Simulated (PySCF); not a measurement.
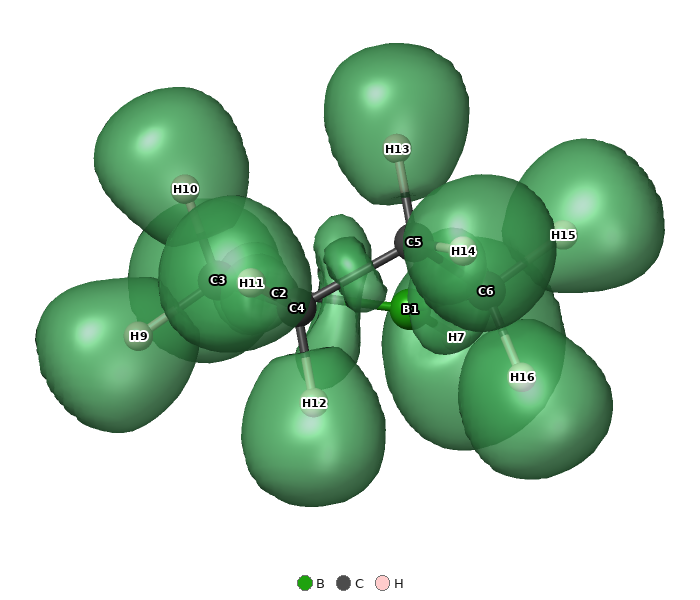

*C5H10B (SMILES B1[CH]CCCC1) (doublet). Isosurface of the electron localisation function at 0.8 (green), seen from one side. Only the valence region is drawn (cores and ρ < 0.01 e/Å³ removed).*

Geometry: GFN2-xTB.

Computed with UKS B3LYP, pcH-1 on B C H, non-relativistic, mean-field spin-orbit, GIAO (PySCF).

| atom | x (Å) | y (Å) | z (Å) |
| --- | --- | --- | --- |
| B | 0.4258 | 1.5861 | 0.1979 |
| C | -1.0309 | 1.2196 | 0.1356 |
| C | -1.4992 | -0.1555 | -0.1492 |
| C | -0.3798 | -1.0883 | -0.6060 |
| C | 0.8252 | -0.9841 | 0.3260 |
| C | 1.4754 | 0.3950 | 0.2032 |
| H | 0.7882 | 2.7019 | 0.2212 |
| H | -1.8285 | 1.9199 | 0.3580 |
| H | -2.3078 | -0.1387 | -0.8910 |
| H | -1.9545 | -0.5549 | 0.7700 |
| H | -0.7498 | -2.1160 | -0.6352 |
| H | -0.0700 | -0.8141 | -1.6170 |
| H | 0.4953 | -1.1438 | 1.3557 |
| H | 1.5449 | -1.7713 | 0.0859 |
| H | 2.2357 | 0.5108 | 0.9792 |
| H | 2.0224 | 0.4422 | -0.7457 |

**What do the ELF domains correspond to?**

The surface consists of two regions between bonded B–C atoms (shared pairs), four regions between bonded C–C atoms (shared pairs) and ten regions around hydrogen nuclei.

Values along some short contacts:
C–C (1.48 Å): the ELF peaks at about 0.95 between the atoms: a shared electron pair. C–B (1.50 Å): the ELF peaks at about 0.95 between the atoms, as expected for localised, covalent bonding.

The PySCF run behind this (16 atoms in its input) took 89 s of wall time on one thread of AMD EPYC, with a peak memory of 0.95 GiB. The host was shared with other jobs.
